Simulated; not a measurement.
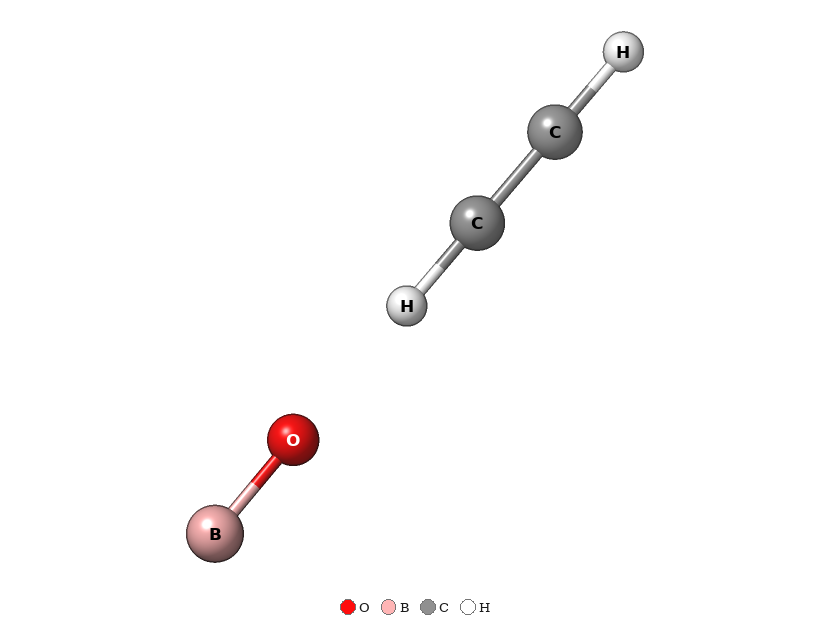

The picture shows a molecular structure as a ball-and-stick model.

Charge −1, singlet. The computed structure is the end point of a PBE-D4/def2-SVPD optimisation. No frequency run is at hand to confirm it as a minimum.

**Count the atoms of each element.**

C2H2BO(-), 6 atoms: 2 carbon, 2 hydrogen, 1 boron and 1 oxygen. Judged by distances it falls into 2 fragments: BO, C2H2.

**What is the point group of this geometry?**

C∞v.

**Count the bonded pairs by element.**

2 C–H, 1 B–O, 1 C–C. Sticks follow a distance rule.

**How many sets of symmetry-equivalent atoms are there?**

6: 1 O, 1 B, 1 C, 1 C, 1 H, 1 H.

Cost: the calculation behind this (6 atoms in its input) took 36 s on 2 threads of Arm Neoverse V2. The host was shared, and the program was a development build.
